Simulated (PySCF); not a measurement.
CH$_{5}$B$_{3}$Cl$_{2}$O

Input

```
{"job": {"kind": "nmr", "xc": "PBE0", "basis": "pcSseg-1"}, "charge": 0, "multiplicity": 1}
C     -2.193571     0.030748    -0.153728
B     -0.941350    -0.944092    -0.013623
O      0.173470    -0.520065     0.507640
B      1.275856    -0.044711     0.998351
B      2.486843     0.692092     0.047587
Cl     2.481796     2.386307    -0.286891
Cl     3.836719    -0.185387    -0.574142
H     -1.985995     1.034346     0.208338
H     -2.508304     0.106523    -1.192199
H     -3.048453    -0.354813     0.397808
H     -1.005074    -2.066016    -0.374649
H      1.429261    -0.135619     2.174201
```

Launched as:

```sh
OMP_NUM_THREADS=1 python probes_run.py task.json out
```

Geometry: GFN2-xTB.

These are results of PBE0/pcSseg-1, SCF density, gas phase, non-relativistic in PySCF 2.14.0, not measurements.

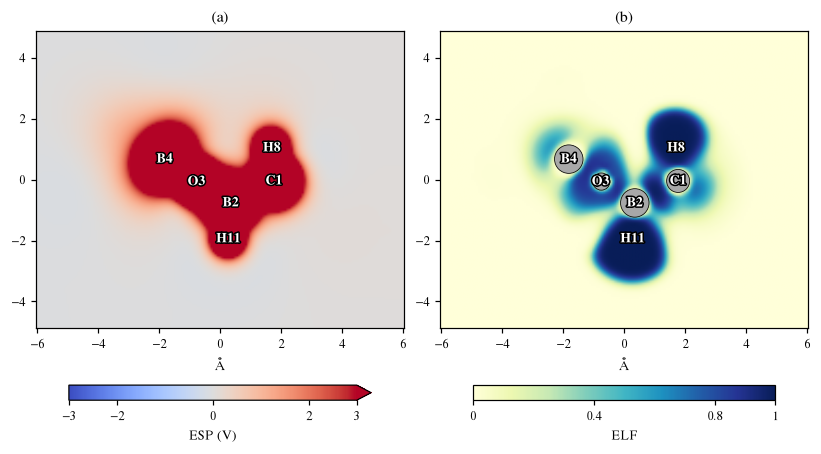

Figure 1. (a) molecular electrostatic potential; (b) ELF on the plane of atoms C1, B2 and O3. Grey discs cover the atomic cores in the ELF map.

Describe what can be read from this map.

Answer.
- The plane passes through C, B, O and H nuclei.
- B–O (1.30 Å): the ELF peaks at about 0.90 between the atoms, as expected for a short, strongly polar bond.
- C–B (1.59 Å): the ELF peaks at about 1 between the atoms; a covalent bond.
- C–H (1.09 Å): the ELF climbs to about 1 towards the hydrogen, as it does in any bond to H: an ordinary covalent bond to hydrogen.
- B–H (1.18 Å): the ELF climbs to about 1 towards the hydrogen: an ordinary covalent bond to hydrogen.
- The potential has no marked negative region in this plane.

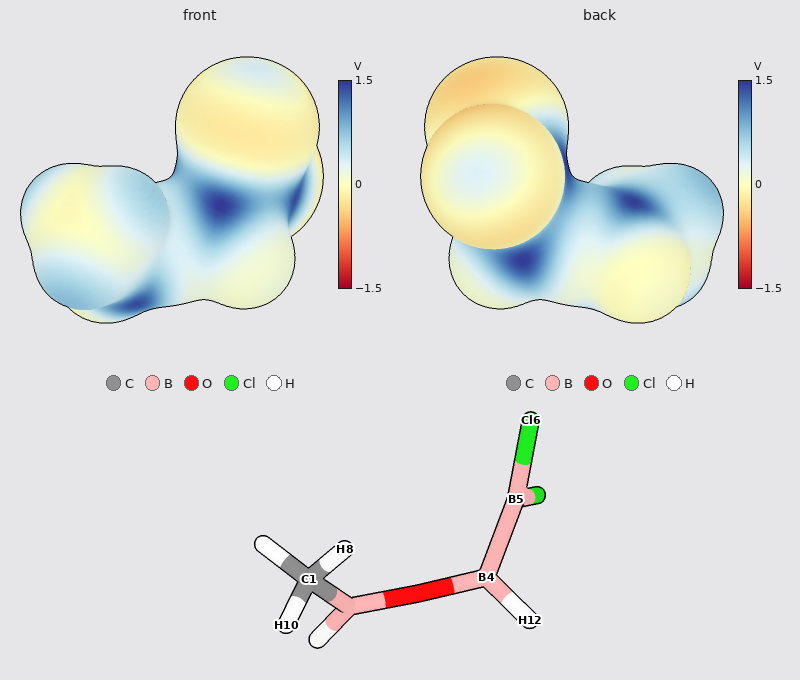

Figure 2. The electrostatic potential painted on the density surface at 0.002 e/bohr³, seen from the front and from behind; red is negative and blue positive. The bare structure is drawn below in the same view.

Describe the electrostatic potential map.

Answer. The most negative region (about −0.4 V) lies over Cl6 and Cl7, the most positive (about +1.4 V) over B2, B4 and B5. Cl6 shows a σ-hole: about +0.3 V at the tip opposite its bond, against about −0.1 V on its flanks. Cl7 shows a σ-hole: about +0.3 V at the tip opposite its bond, against about −0.2 V on its flanks.

Time and hardware: the PBE0/pcSseg-1 NMR shielding run behind this (12 atoms in its input) took 44 s of wall time on one thread of Arm Neoverse N1, with a peak memory of 0.72 GiB. The host was shared with other jobs, which can slow a run.
